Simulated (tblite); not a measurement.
# Geometry relaxation, with input and output: GeSiH5Se3

GeSiH5Se3, multiplicity 2, SMILES [SiH2][Ge]([SeH])([SeH])[SeH], computed with GFN2-xTB geometry optimisation, gas phase (tblite 0.8.0).

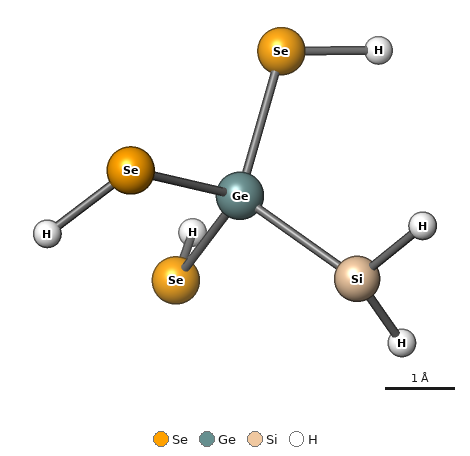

*The structure as given in the input (ball-and-stick view, seen at an oblique angle). Sticks mark near contacts.*

**Input**
```
{"job": {"kind": "relax", "xc": "GFN2-xTB", "basis": "xTB"}, "charge": 0, "multiplicity": 2}
Se    -0.170814     1.883658    -1.420547
Ge     0.345624    -0.039883    -0.192327
Se     2.013187    -1.185183    -1.377136
Se     1.134018     0.653082     1.899127
Si    -1.380599    -1.500124     0.110231
H     -1.602592     2.441699    -1.123862
H      3.157452    -1.510817    -0.394510
H      0.877295     2.153474     2.121984
H     -2.255867    -1.647383    -1.015514
H     -2.117204    -1.299849     1.362998
```

The first line tells a small driver script what to run in tblite; the rest is the geometry in Å.

Machine: 1 CPU thread, shared host.

Launched with:
```bash
OMP_NUM_THREADS=1 python <driver script> task.json out
```

**Output**
```
step      E/eV     max force
  0    -428.29703    2.129
  1    -428.53763    1.719
  2    -428.91125    1.056
  3    -428.97016    0.744
  4    -429.05591    0.269
  5    -429.07372    0.323
  6    -429.08351    0.287
  7    -429.09759    0.244
  8    -429.11317    0.338
  9    -429.13220    0.421
 10    -429.14839    0.317
 11    -429.15897    0.299
 12    -429.16592    0.271
 13    -429.17095    0.275
 14    -429.17670    0.315
 15    -429.18184    0.258
 16    -429.18626    0.300
 17    -429.19099    0.291
 18    -429.19677    0.231
 19    -429.20135    0.191
 20    -429.20326    0.111
 21    -429.20398    0.062
 22    -429.20448    0.086
 23    -429.20535    0.111
 24    -429.20692    0.171
 25    -429.20929    0.209
 26    -429.21203    0.204
 27    -429.21434    0.190
 28    -429.21585    0.133
 29    -429.21698    0.113
 30    -429.21791    0.098
 31    -429.21850    0.077
 32    -429.21903    0.084
 33    -429.21983    0.124
 34    -429.22126    0.177
 35    -429.22328    0.199
 36    -429.22511    0.146
 37    -429.22612    0.067
 38    -429.22641    0.058
 39    -429.22665    0.064
 40    -429.22717    0.074
 41    -429.22792    0.092
 42    -429.22891    0.103
 43    -429.22974    0.082
 44    -429.23024    0.061
 45    -429.23059    0.050
 46    -429.23082    0.046
 47    -429.23099    0.032
 48    -429.23109    0.031
 49    -429.23124    0.038
 50    -429.23150    0.059
 51    -429.23195    0.077
 52    -429.23257    0.077
 53    -429.23325    0.066
 54    -429.23377    0.048
 55    -429.23416    0.053
 56    -429.23457    0.065
 57    -429.23500    0.074
 58    -429.23552    0.076
 59    -429.23624    0.067
 60    -429.23706    0.066
 61    -429.23749    0.143
 62    -429.23817    0.054
 63    -429.23856    0.041
 64    -429.23915    0.047
 65    -429.23947    0.059
 66    -429.24008    0.065
 67    -429.24077    0.061
 68    -429.24168    0.062
 69    -429.23347    0.439
 70    -429.24250    0.105
 71    -429.24307    0.093
 72    -429.24295    0.283
 73    -429.24539    0.081
 74    -429.24666    0.076
 75    -429.24743    0.309
 76    -429.25064    0.066
 77    -429.25252    0.071
 78    -429.25598    0.168
 79    -429.25695    0.077
 80    -429.25733    0.049
 81    -429.25766    0.047
 82    -429.25785    0.053
 83    -429.25815    0.068
 84    -429.25840    0.068
 85    -429.25880    0.054
 86    -429.25916    0.066
 87    -429.25957    0.065
 88    -429.26005    0.077
 89    -429.26058    0.086
 90    -429.26100    0.069
 91    -429.26127    0.045
 92    -429.26145    0.041
 93    -429.26162    0.037
 94    -429.26178    0.036
 95    -429.26190    0.024
 96    -429.26199    0.029
 97    -429.26210    0.032
 98    -429.26224    0.041
 99    -429.26239    0.039
100    -429.26256    0.029
101    -429.26267    0.031
102    -429.26286    0.041
103    -429.26310    0.046
104    -429.26339    0.055
105    -429.26359    0.043
106    -429.26368    0.051
107    -429.26380    0.020
108    -429.26386    0.014
109    -429.26391    0.013
110    -429.26395    0.014
111    -429.26400    0.021
112    -429.26406    0.025
113    -429.26414    0.027
114    -429.26424    0.024
115    -429.26433    0.017
116    -429.26438    0.014
117    -429.26441    0.013
118    -429.26444    0.010
119    -429.26446    0.011
120    -429.26448    0.009
121    -429.26449    0.006
```

**Trajectory as extended XYZ (Å, eV, eV/Å), 21 of the 26 frames kept, from step=0 to step=121**
```
10
Properties=species:S:1:pos:R:3:forces:R:3 step=0 energy=-428.29703
Se   -0.1708    1.8837   -1.4205   -0.9420   1.6520  -0.9570
Ge    0.3456   -0.0399   -0.1923    0.0390   0.4290   0.2770
Se    2.0132   -1.1852   -1.3771    1.5080  -0.6060  -0.1010
Se    1.1340    0.6531    1.8991    0.4550   1.0400   1.4840
Si   -1.3806   -1.5001    0.1102   -0.8230  -1.2740   0.8350
H    -1.6026    2.4417   -1.1239    1.0680  -0.7560   0.0600
H     3.1575   -1.5108   -0.3945   -1.0090   0.4260  -0.5010
H     0.8773    2.1535    2.1220    0.0540  -1.0890  -0.5210
H    -2.2559   -1.6474   -1.0155   -0.3670   0.0590  -0.4610
H    -2.1172   -1.2998    1.3630    0.0160   0.1190  -0.1150
10
Properties=species:S:1:pos:R:3:forces:R:3 step=5 energy=-429.07372
Se   -0.1975    2.0511   -1.5598    0.0250  -0.0130  -0.0160
Ge    0.3518    0.0081   -0.1657    0.0890   0.0130  -0.0600
Se    2.1140   -1.2179   -1.4366    0.0070   0.1810   0.1280
Se    1.2099    0.6901    2.0695    0.0340   0.0890  -0.0180
Si   -1.4303   -1.6663    0.1481    0.0020   0.0010   0.1850
H    -1.5380    2.3566   -1.0840    0.1750  -0.1800   0.0980
H     3.0824   -1.4642   -0.3903   -0.2120   0.1240  -0.0110
H     0.8644    2.0951    2.0485    0.0020  -0.2100  -0.1570
H    -2.2991   -1.6318   -1.0446   -0.0860   0.0470   0.1670
H    -2.1571   -1.2722    1.3854   -0.0360  -0.0520  -0.3170
10
Properties=species:S:1:pos:R:3:forces:R:3 step=10 energy=-429.14839
Se   -0.1584    2.0662   -1.6021    0.0420  -0.1740   0.1360
Ge    0.3868    0.0258   -0.1811   -0.2130   0.0220   0.1160
Se    2.1088   -1.1279   -1.4369    0.1450   0.0460  -0.1790
Se    1.2564    0.6803    2.0898    0.0270  -0.1430  -0.1920
Si   -1.4084   -1.7126    0.1727    0.1950   0.0950  -0.2060
H    -1.4676    2.2583   -1.0172    0.0630  -0.0420   0.0480
H     2.9992   -1.4013   -0.3496   -0.0250   0.0350   0.1310
H     0.8486    2.0401    1.9552   -0.0390   0.1060  -0.0550
H    -2.3436   -1.6084   -0.9616   -0.0270  -0.0210  -0.0560
H    -2.2213   -1.2719    1.3013   -0.1680   0.0770   0.2570
10
Properties=species:S:1:pos:R:3:forces:R:3 step=20 energy=-429.20326
Se   -0.1188    1.9952   -1.5589   -0.0440   0.0090  -0.0080
Ge    0.3705   -0.0130   -0.2019   -0.0230  -0.0540   0.0140
Se    2.1864   -1.0097   -1.4671    0.0520  -0.0070   0.0090
Se    1.2957    0.6649    2.0046   -0.0060  -0.0190  -0.0260
Si   -1.4540   -1.6810    0.1765    0.1080  -0.0210  -0.0100
H    -1.4024    2.1791   -0.9278   -0.0330   0.0260   0.0420
H     2.9067   -1.3393   -0.2709    0.0280  -0.0320   0.0230
H     0.8346    2.0128    1.8627   -0.0010   0.0230  -0.0230
H    -2.3607   -1.6081   -0.9796   -0.0570   0.0270  -0.0300
H    -2.2575   -1.2522    1.3328   -0.0250   0.0480   0.0070
10
Properties=species:S:1:pos:R:3:forces:R:3 step=25 energy=-429.20929
Se   -0.1472    1.9900   -1.5544   -0.0440  -0.0670   0.0350
Ge    0.3704   -0.0449   -0.2094    0.0600   0.1310  -0.0660
Se    2.2244   -0.9991   -1.4580    0.0150  -0.0140   0.0110
Se    1.2932    0.6630    1.9819   -0.0130  -0.0020   0.0240
Si   -1.4466   -1.6891    0.1719   -0.2020  -0.0250  -0.0510
H    -1.4148    2.1881   -0.8917   -0.0010   0.0070   0.0320
H     2.9144   -1.3535   -0.2494    0.0220  -0.0230   0.0140
H     0.8363    2.0141    1.8388    0.0030  -0.0110  -0.0340
H    -2.3745   -1.5932   -0.9825    0.0930   0.0040   0.1130
H    -2.2550   -1.2267    1.3232    0.0670  -0.0010  -0.0780
10
Properties=species:S:1:pos:R:3:forces:R:3 step=30 energy=-429.21791
Se   -0.2015    1.9648   -1.5436   -0.0140  -0.0200  -0.0340
Ge    0.3852   -0.0649   -0.2393   -0.0020  -0.0030   0.0200
Se    2.2950   -0.9779   -1.4409   -0.0120  -0.0080   0.0000
Se    1.2900    0.6597    1.9556   -0.0350   0.0210   0.0340
Si   -1.4672   -1.7124    0.1603    0.0840   0.0470   0.0160
H    -1.4275    2.1931   -0.8150    0.0120  -0.0270   0.0440
H     2.9219   -1.3754   -0.2086    0.0020  -0.0070  -0.0130
H     0.8384    2.0091    1.7809    0.0110  -0.0110  -0.0150
H    -2.3903   -1.5663   -0.9759   -0.0530   0.0000  -0.0770
H    -2.2435   -1.1810    1.2969    0.0070   0.0070   0.0240
10
Properties=species:S:1:pos:R:3:forces:R:3 step=40 energy=-429.22717
Se   -0.2891    1.9086   -1.5634    0.0450  -0.0260  -0.0140
Ge    0.4106   -0.0770   -0.2479   -0.0260  -0.0160  -0.0090
Se    2.3460   -0.9651   -1.4244   -0.0050  -0.0010   0.0090
Se    1.2373    0.6649    1.9725   -0.0380   0.0590  -0.0050
Si   -1.4673   -1.6784    0.1216    0.0390  -0.0230   0.0590
H    -1.4054    2.1569   -0.6842   -0.0130  -0.0020   0.0360
H     2.9323   -1.4076   -0.1856   -0.0080   0.0050  -0.0270
H     0.8522    2.0201    1.7024    0.0300  -0.0090   0.0190
H    -2.4109   -1.5414   -0.9996   -0.0290   0.0220  -0.0510
H    -2.2052   -1.1324    1.2789    0.0060  -0.0090  -0.0150
10
Properties=species:S:1:pos:R:3:forces:R:3 step=45 energy=-429.23059
Se   -0.3138    1.8697   -1.5659    0.0040  -0.0070   0.0110
Ge    0.4069   -0.0938   -0.2492   -0.0170  -0.0120  -0.0220
Se    2.3530   -0.9557   -1.4238    0.0060   0.0070  -0.0180
Se    1.1831    0.6877    1.9759    0.0080  -0.0210   0.0440
Si   -1.4703   -1.6917    0.1111   -0.0080   0.0000  -0.0330
H    -1.3730    2.1284   -0.6187   -0.0040   0.0210  -0.0030
H     2.9313   -1.4186   -0.1918    0.0090  -0.0090   0.0080
H     0.8773    2.0541    1.6833    0.0080   0.0410  -0.0260
H    -2.4081   -1.5145   -1.0173    0.0230  -0.0010   0.0300
H    -2.1859   -1.1170    1.2667   -0.0280  -0.0190   0.0090
10
Properties=species:S:1:pos:R:3:forces:R:3 step=50 energy=-429.23150
Se   -0.3148    1.8636   -1.5621    0.0130   0.0020  -0.0200
Ge    0.4022   -0.0994   -0.2502    0.0330   0.0110   0.0320
Se    2.3529   -0.9554   -1.4274    0.0040   0.0080   0.0170
Se    1.1700    0.6940    1.9862   -0.0240   0.0430  -0.0240
Si   -1.4695   -1.6987    0.1095   -0.0130   0.0010   0.0270
H    -1.3692    2.1341   -0.6150   -0.0160   0.0180   0.0140
H     2.9346   -1.4232   -0.1969   -0.0060   0.0010  -0.0130
H     0.8891    2.0684    1.6784    0.0270  -0.0510  -0.0110
H    -2.4035   -1.5086   -1.0162   -0.0100  -0.0030  -0.0170
H    -2.1915   -1.1260    1.2642   -0.0070  -0.0300  -0.0040
10
Properties=species:S:1:pos:R:3:forces:R:3 step=55 energy=-429.23416
Se   -0.3359    1.8323   -1.5536   -0.0020   0.0160  -0.0140
Ge    0.4144   -0.1146   -0.2358   -0.0490   0.0190   0.0090
Se    2.3770   -0.9300   -1.4290   -0.0290   0.0310   0.0220
Se    1.1145    0.7243    2.0072    0.0100  -0.0360  -0.0140
Si   -1.4783   -1.7078    0.1062   -0.0050  -0.0150  -0.0240
H    -1.3447    2.1503   -0.5704    0.0060   0.0000   0.0000
H     2.9322   -1.4381   -0.2054    0.0280  -0.0230   0.0230
H     0.9443    2.0909    1.6165    0.0220   0.0200  -0.0190
H    -2.4011   -1.4905   -1.0264    0.0130  -0.0090  -0.0010
H    -2.2219   -1.1681    1.2610    0.0050  -0.0040   0.0180
10
Properties=species:S:1:pos:R:3:forces:R:3 step=60 energy=-429.23706
Se   -0.3273    1.8400   -1.5551   -0.0170   0.0080   0.0070
Ge    0.3888   -0.1063   -0.2131   -0.0220  -0.0040  -0.0390
Se    2.3563   -0.9094   -1.4120    0.0260  -0.0150   0.0580
Se    1.0890    0.7362    2.0140    0.0110   0.0300   0.0300
Si   -1.4829   -1.7259    0.1084    0.0070   0.0060   0.0190
H    -1.3403    2.1845   -0.5845    0.0120  -0.0050  -0.0040
H     2.9503   -1.4573   -0.2174   -0.0490   0.0290  -0.0310
H     0.9998    2.1048    1.5929    0.0270  -0.0280  -0.0050
H    -2.3874   -1.4932   -1.0334   -0.0200  -0.0120  -0.0140
H    -2.2459   -1.2248    1.2706    0.0250  -0.0100  -0.0210
10
Properties=species:S:1:pos:R:3:forces:R:3 step=70 energy=-429.24250
Se   -0.4222    1.7913   -1.5468    0.0280  -0.0120  -0.0470
Ge    0.3568   -0.1164   -0.1935    0.0150  -0.0020  -0.0050
Se    2.3986   -0.8125   -1.3419    0.0080  -0.0060  -0.0050
Se    0.9576    0.8326    2.0271   -0.0170  -0.0970   0.0360
Si   -1.4980   -1.7670    0.0691    0.0090   0.0070   0.0360
H    -1.2681    2.2206   -0.4652   -0.0450   0.0310   0.0270
H     2.9260   -1.5056   -0.1951   -0.0550   0.0260   0.0190
H     1.2119    2.1044    1.4307    0.0510   0.0840  -0.0180
H    -2.3965   -1.4783   -1.0644   -0.0260  -0.0200  -0.0200
H    -2.2655   -1.3204    1.2506    0.0320  -0.0100  -0.0230
10
Properties=species:S:1:pos:R:3:forces:R:3 step=75 energy=-429.24743
Se   -0.4750    1.7997   -1.5609   -0.0080   0.0040   0.0140
Ge    0.3183   -0.0816   -0.1759    0.0000   0.0110  -0.0130
Se    2.3861   -0.7643   -1.2905    0.0150  -0.0290   0.0890
Se    0.8696    0.9132    2.0455    0.1310   0.2000  -0.1950
Si   -1.4835   -1.7943    0.0308   -0.0120  -0.0170  -0.0890
H    -1.2557    2.2997   -0.4559    0.0060   0.0000  -0.0300
H     2.8498   -1.5176   -0.1472   -0.0670   0.0640  -0.0540
H     1.4522    2.0629    1.3726   -0.1010  -0.2370   0.1710
H    -2.4198   -1.5377   -1.0884    0.0590  -0.0150   0.0800
H    -2.2414   -1.4315    1.2404   -0.0220   0.0190   0.0280
10
Properties=species:S:1:pos:R:3:forces:R:3 step=80 energy=-429.25733
Se   -0.4488    1.8517   -1.5835   -0.0150   0.0020   0.0070
Ge    0.2897   -0.0459   -0.1882    0.0110   0.0050  -0.0320
Se    2.3564   -0.7610   -1.2733   -0.0200   0.0140   0.0020
Se    0.9029    0.8977    2.0370   -0.0340  -0.0330  -0.0150
Si   -1.4691   -1.8057    0.0215    0.0340   0.0020  -0.0100
H    -1.2937    2.3441   -0.5241    0.0090  -0.0080  -0.0080
H     2.7731   -1.4799   -0.0995   -0.0020  -0.0030   0.0120
H     1.5372    2.0202    1.4122    0.0150  -0.0030  -0.0010
H    -2.4349   -1.6081   -1.0786    0.0290   0.0130   0.0310
H    -2.2122   -1.4644    1.2468   -0.0270   0.0100   0.0140
10
Properties=species:S:1:pos:R:3:forces:R:3 step=90 energy=-429.26100
Se   -0.4633    1.8782   -1.6124   -0.0050   0.0120   0.0000
Ge    0.2759   -0.0196   -0.2212    0.0190  -0.0210  -0.0150
Se    2.3508   -0.7555   -1.2705   -0.0040   0.0110   0.0210
Se    0.8599    0.8812    2.0194    0.0000   0.0240  -0.0040
Si   -1.4374   -1.7981    0.0441    0.0000  -0.0300  -0.0370
H    -1.3022    2.3595   -0.5439    0.0030   0.0020  -0.0060
H     2.7309   -1.4638   -0.0755    0.0010   0.0060  -0.0190
H     1.5970    1.9639    1.4341   -0.0070  -0.0280   0.0130
H    -2.4016   -1.6196   -1.0577    0.0080  -0.0040  -0.0130
H    -2.2095   -1.4775    1.2542   -0.0150   0.0280   0.0610
10
Properties=species:S:1:pos:R:3:forces:R:3 step=95 energy=-429.26190
Se   -0.4765    1.8819   -1.6188    0.0070  -0.0180   0.0140
Ge    0.2745   -0.0235   -0.2351   -0.0150   0.0070   0.0090
Se    2.3596   -0.7434   -1.2636    0.0130   0.0100  -0.0080
Se    0.8408    0.8842    2.0101   -0.0050   0.0090  -0.0080
Si   -1.4379   -1.8049    0.0481   -0.0140   0.0130   0.0070
H    -1.2977    2.3583   -0.5350    0.0000   0.0080  -0.0090
H     2.7206   -1.4614   -0.0695    0.0090  -0.0030  -0.0070
H     1.6143    1.9439    1.4320   -0.0040  -0.0200   0.0080
H    -2.3933   -1.6184   -1.0612   -0.0030  -0.0130   0.0120
H    -2.2039   -1.4680    1.2634    0.0130   0.0070  -0.0180
10
Properties=species:S:1:pos:R:3:forces:R:3 step=100 energy=-429.26256
Se   -0.4875    1.8806   -1.6216    0.0060   0.0040  -0.0200
Ge    0.2675   -0.0189   -0.2386    0.0080   0.0010   0.0050
Se    2.3638   -0.7323   -1.2569   -0.0010   0.0130   0.0080
Se    0.8136    0.8947    2.0046   -0.0020  -0.0010   0.0170
Si   -1.4354   -1.8012    0.0467    0.0170  -0.0190   0.0140
H    -1.3016    2.3748   -0.5408    0.0050  -0.0030   0.0000
H     2.7153   -1.4641   -0.0673    0.0020   0.0060  -0.0160
H     1.6461    1.9143    1.4385    0.0000  -0.0090   0.0000
H    -2.3919   -1.6344   -1.0621   -0.0240  -0.0020   0.0020
H    -2.1894   -1.4649    1.2679   -0.0090   0.0120  -0.0100
10
Properties=species:S:1:pos:R:3:forces:R:3 step=105 energy=-429.26359
Se   -0.4905    1.8869   -1.6377   -0.0130   0.0110  -0.0090
Ge    0.2552   -0.0068   -0.2433    0.0000  -0.0170   0.0110
Se    2.3721   -0.6878   -1.2406   -0.0110   0.0270  -0.0320
Se    0.7728    0.9107    2.0052    0.0160   0.0090  -0.0080
Si   -1.4290   -1.8115    0.0561   -0.0160   0.0070  -0.0040
H    -1.2971    2.3970   -0.5577    0.0130  -0.0090  -0.0110
H     2.7014   -1.4583   -0.0728    0.0120  -0.0200   0.0260
H     1.7010    1.8446    1.4382   -0.0100  -0.0060   0.0240
H    -2.3973   -1.6649   -1.0483    0.0050  -0.0060   0.0150
H    -2.1881   -1.4613    1.2715    0.0050   0.0040  -0.0110
10
Properties=species:S:1:pos:R:3:forces:R:3 step=110 energy=-429.26395
Se   -0.4901    1.8894   -1.6462   -0.0020  -0.0080  -0.0020
Ge    0.2527   -0.0047   -0.2449    0.0010   0.0050  -0.0040
Se    2.3665   -0.6853   -1.2451    0.0110   0.0020   0.0080
Se    0.7615    0.9097    2.0074    0.0000  -0.0130   0.0020
Si   -1.4248   -1.8110    0.0575   -0.0050   0.0030   0.0130
H    -1.2988    2.3981   -0.5684    0.0030   0.0000  -0.0020
H     2.7020   -1.4578   -0.0766   -0.0020   0.0060  -0.0120
H     1.7069    1.8340    1.4582    0.0060   0.0100   0.0060
H    -2.3961   -1.6733   -1.0433   -0.0090  -0.0040  -0.0060
H    -2.1795   -1.4503    1.2719   -0.0030  -0.0010  -0.0020
10
Properties=species:S:1:pos:R:3:forces:R:3 step=120 energy=-429.26448
Se   -0.4898    1.8771   -1.6547   -0.0030   0.0030   0.0040
Ge    0.2602   -0.0109   -0.2508   -0.0040  -0.0070   0.0000
Se    2.3795   -0.6719   -1.2528    0.0070  -0.0040   0.0030
Se    0.7588    0.8886    2.0102    0.0000   0.0000   0.0020
Si   -1.4324   -1.8050    0.0672   -0.0040   0.0030  -0.0010
H    -1.2934    2.3890   -0.5746    0.0010   0.0000  -0.0030
H     2.7180   -1.4580   -0.0946   -0.0030   0.0040  -0.0050
H     1.6901    1.8399    1.4826    0.0010   0.0010  -0.0010
H    -2.4029   -1.6778   -1.0368    0.0040  -0.0020   0.0040
H    -2.1875   -1.4224    1.2749    0.0000   0.0000  -0.0030
10
Properties=species:S:1:pos:R:3:forces:R:3 step=121 energy=-429.26449
Se   -0.4900    1.8774   -1.6554   -0.0010   0.0030   0.0020
Ge    0.2603   -0.0110   -0.2519   -0.0030  -0.0040   0.0020
Se    2.3809   -0.6706   -1.2527    0.0040  -0.0020   0.0010
Se    0.7582    0.8875    2.0101   -0.0010  -0.0010   0.0000
Si   -1.4325   -1.8047    0.0681   -0.0030   0.0020   0.0010
H    -1.2941    2.3902   -0.5761    0.0010   0.0000  -0.0020
H     2.7178   -1.4575   -0.0949   -0.0010   0.0020  -0.0030
H     1.6910    1.8378    1.4837    0.0020   0.0020  -0.0010
H    -2.4031   -1.6792   -1.0359    0.0030  -0.0010   0.0020
H    -2.1880   -1.4212    1.2753    0.0010   0.0000  -0.0040
```

**Summary**

- outcome: converged
- total energy: −429.2645 eV
- wall time: 3 s
- peak memory: 0.18 GiB

Hardware: one thread of Arm Neoverse V2. The machine was shared with other jobs.
